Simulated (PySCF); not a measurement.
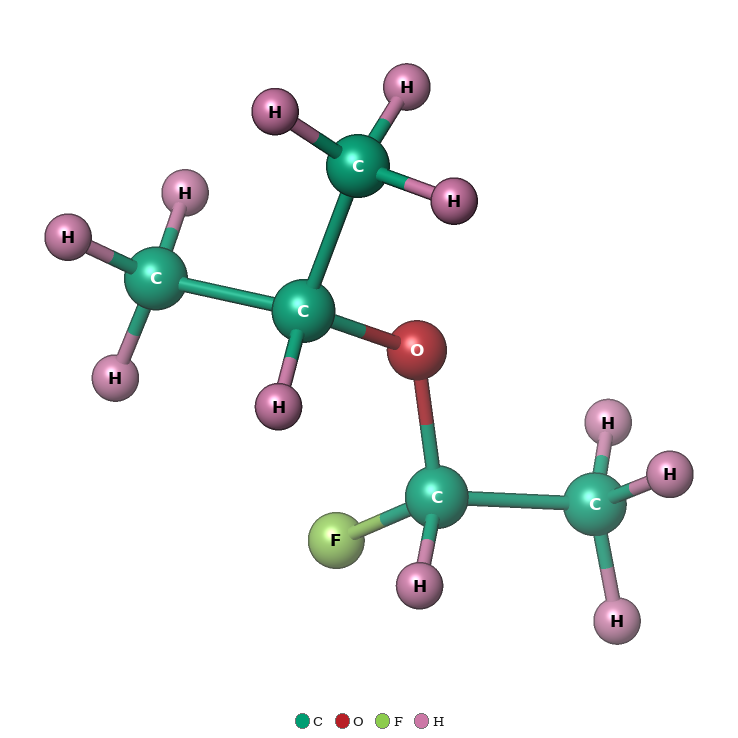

Orthographic view. Depth is shown by fading: the farther an atom, the more it takes the colour of the background. Geometry: a frame of a GFN2-xTB molecular-dynamics simulation, not a minimum.

Q: Write the InChI string.

A: InChI=1S/C5H11FO/c1-4(2)7-5(3)6/h4-5H,1-3H3/t5-/m1/s1

Timing: the PBE0/pcSseg-1 NMR shielding run behind this (18 atoms in its input) took 61 s (wall time) on one thread (processor not recorded).
